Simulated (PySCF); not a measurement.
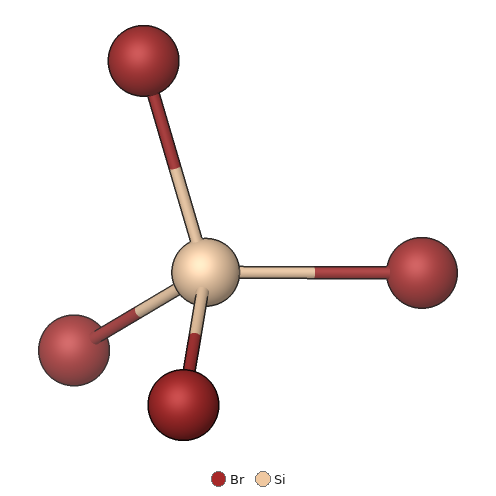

A ball-and-stick model of a molecule.

Computed geometry: GFN2-xTB optimisation. No frequency run is at hand to confirm it as a minimum.

Give the formula.

SiBr₄, 5 atoms: 1 silicon and 4 bromine.

How many atoms are distinct by symmetry?

2: 4 Br, 1 Si.

The parts below concern this one geometry. Atoms keep their numbers from picture to picture.

Electronic properties

No frequency run is at hand to confirm it as a minimum. Level of theory: PBE0/pcSseg-1, gas phase (PySCF 2.14.0).

What is the HOMO energy (Kohn–Sham orbital)?

−8.79 eV.

What is the LUMO energy (Kohn–Sham orbital)?

−1.84 eV.

Quadrupole coupling

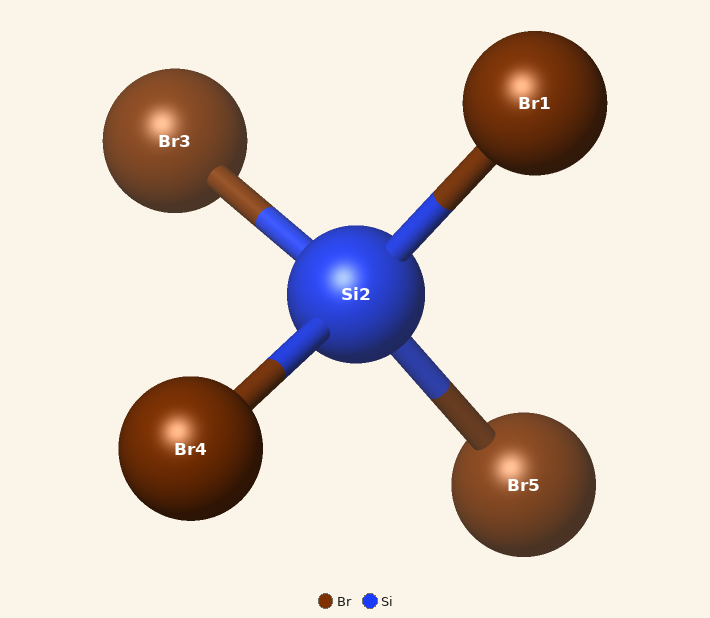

No frequency run is at hand to confirm it as a minimum. Electric field gradients from the ground-state density, PBE0/pcSseg-1 (PySCF 2.14.0), non-relativistic apart from any core potentials.

Give the largest field-gradient component, the quadrupole coupling constant and the asymmetry for 79Br at Br1 (Q = 313 mb).

```
atom  V_zz (a.u.)  e²qQ/h (MHz)     η
 Br1        5.358         394.1  0.00
```

Charges

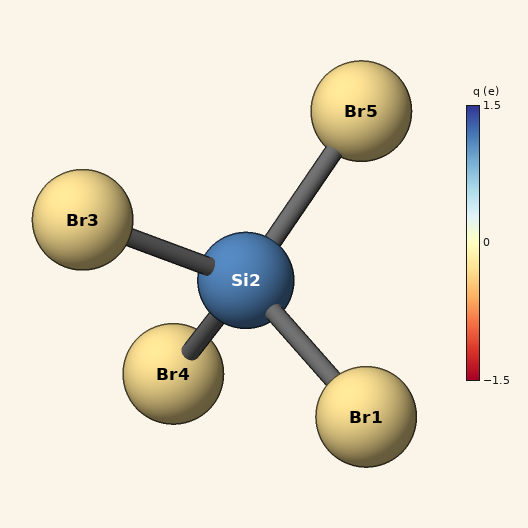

Atoms are coloured by their Mulliken charges. No frequency run is at hand to confirm it as a minimum. Level of theory: PBE0/pcSseg-1, gas phase (PySCF 2.14.0).

List the Mulliken charges.

| atom | value (e) |
| --- | --- |
| Br1 | −0.28 |
| Si2 | 1.10 |
| Br3 | −0.28 |
| Br4 | −0.28 |
| Br5 | −0.28 |

Mulliken values depend strongly on the basis set and can even reverse the polarity of a bond. The geometry is semi-empirical. Around Br, Si such bond lengths and angles can be off by a tenth of an ångström or more and by several degrees, and values that hang on the shape move with them.

The PBE0/pcSseg-1 NMR shielding run behind this (5 atoms in its input) needed 28 s of wall time on one thread (processor not recorded).
